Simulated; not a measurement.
Consider MoS2/Hf2CO2 (heterobilayer).

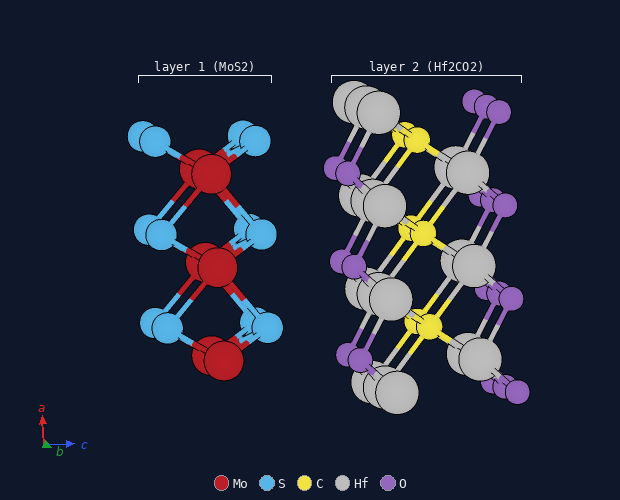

The structure (molybdenum red, sulfur blue, carbon yellow, hafnium light grey, oxygen purple). Bonds to atoms that aren't drawn are left out. 3×2×1 cells are drawn. Some periodic images of atoms are drawn too.

The cell holds 8 atoms: 1 Mo, 2 S, 1 C, 2 Hf and 2 O. Cell: a = 3.195 Å, b = 3.195 Å, c = 43.900 Å, α = 90.0°, β = 90.0°, γ = 120.0°. Regions: layer 1 (MoS2), 3 atoms (1 Mo and 2 S); layer 2 (Hf2CO2), 5 atoms (1 C, 2 Hf and 2 O). Vacuum lies along c.

```
Mo S C Hf O
1.0
     3.19528    0.00000    0.00000
    -1.59764    2.76719    0.00000
     0.00000    0.00000   43.90000
Mo S C Hf O
1 2 1 2 2
Direct
  0.33333 0.66667 0.41702
  0.66667 0.33333 0.45194
  0.66667 0.33333 0.38202
  0.66667 0.33333 0.56511
  0.33333 0.66667 0.59632
  0.00000 0.00000 0.53390
  0.00000 0.00000 0.61798
  0.33333 0.66667 0.51244
```

The structure was relaxed with PBEsol-D3(BJ). At the settings of the band run the largest force is still 0.08 eV/Å. The runs that relaxed it are not among those shown. Spin-orbit coupling is left out unless a run names it. PAW set soft_2, made with PBE.

Gaps computed with an electronic-structure code without a self-energy: PBEsol 0.80 eV and HSE06 1.61 eV.

Question: What gap should G0W0 on PBEsol give (6×6×1 mesh, 359 empty bands, screening to 55 eV, default PAW files)?

About 1.45 eV: on its mesh the run moves the gap from 0.79 eV by +0.66 eV. Among the scalar-relativistic levels given, HSE06 is nearest (+0.16 eV). Bands and cutoff are finite, so the gap is not at the basis limit. The miss can reach some tenths of an eV and take either sign; the mesh is an error of its own. The mesh in the plane is coarse for a sheet; gap and any exciton binding can still move on denser ones. The many-body steps are scalar-relativistic: spin-orbit coupling is not in them.

Measured cost of this study's runs, whether or not they are used above (cutoff 420 eV), all on 4 threads of Arm Neoverse V1, shared host:

| run | level | formula | atoms | k-mesh | empty bands | screening cutoff | frequencies | runs | wall time |
| --- | --- | --- | --- | --- | --- | --- | --- | --- | --- |
| cell relaxation | PBEsol-D3(BJ) | MoS2; Hf2CO2; Hf2MoCS2O2 | 3 to 8 | 9×9×1 | – | – | – | 3 | 7.8 s to 1.8 min each |
| SCF and bands | PBEsol | MoS2; Hf2CO2; Hf2MoCS2O2 | 3 to 8 | 6×6×1 to 9×9×1 | – | – | – | 3 | 4.4 to 22 s each |
| G0W0 | PBEsol | MoS2; Hf2CO2; Hf2MoCS2O2 | 3 to 8 | 3×3×1 to 6×6×1 | 92 to 563 | 30 eV to 100 eV | contour deformation | 7 | 15 s to 5.9 min each |
| SCF and bands | HSE06 | MoS2; Hf2CO2; Hf2MoCS2O2 | 3 to 8 | 6×6×1 | – | – | – | 3 | 34 s to 2.9 min each |
| SCF and bands | PBEsol, spin-orbit | MoS2; Hf2CO2; Hf2MoCS2O2 | 3 to 8 | 6×6×1 to 9×9×1 | – | – | – | 3 | 16 s to 2.5 min each |
| SCF | PBEsol | Hf2MoCS2O2 | 8 | 12×12×1 | – | – | – | 1 | 19 s |

[Paths, hosts, dates, memory and timing lines, banners, echoed tables and standing remarks are left out of the program output.]

[Logs are printed without paths, hosts, clocks, repeated set-up lines and the standing remarks that a program may print on its own settings, such as how far it seeks lower states.]

[Runs of the session that timed out or met a known fault of the program may be left out.]

[Cells called generated may have been cut or substituted from an entry of the Crystallography Open Database or the Materials Project.]

[Hosts, paths, dates, database ids (printed as entryN), source tags and the programs' standing remarks are cut or masked in the printed files.]
